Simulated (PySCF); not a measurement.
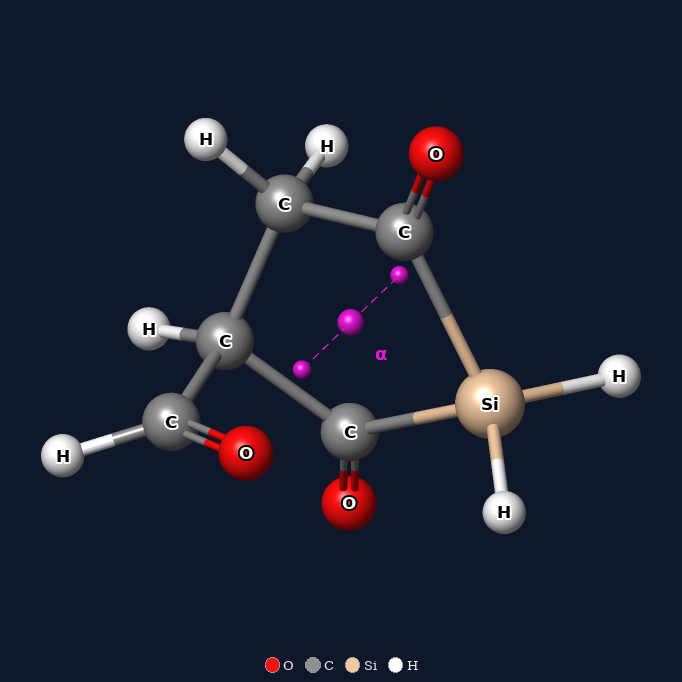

The small points mark where nucleus-independent chemical shifts (NICS) were computed: at the centre of each lettered ring and 1 Å above and below it. The computed structure is the end point of a GFN2-xTB optimisation. No frequency run is at hand to confirm it as a minimum. Properties computed with GIAO PBE0/pcSseg-1 NMR shielding, non-relativistic, gas phase (PySCF 2.14.0).

Give NICS(0), NICS(1) and the out-of-plane component NICS(1)zz for each ring (means of the two sides).

| ring | members | NICS(0) | NICS(1) | NICS(1)zz |
| --- | --- | --- | --- | --- |
| α | C4Si | 7.6 | 0.9 | −3.4 |

Values in ppm.

What do the values say about the ring currents?

Answer. Ring α: weak, as in a non-aromatic ring. NICS is one index among several.

The geometry is semi-empirical. Around Si such bond lengths and angles can be off by a tenth of an ångström or more and by several degrees, and values that hang on the shape move with them.

Run time: the PBE0/pcSseg-1 NMR shielding run behind this (15 atoms in its input) took 54 s of wall time on one thread of Intel Xeon at 2.7 GHz, with a peak memory of 0.85 GiB. The host was shared with other jobs, which can slow a run.
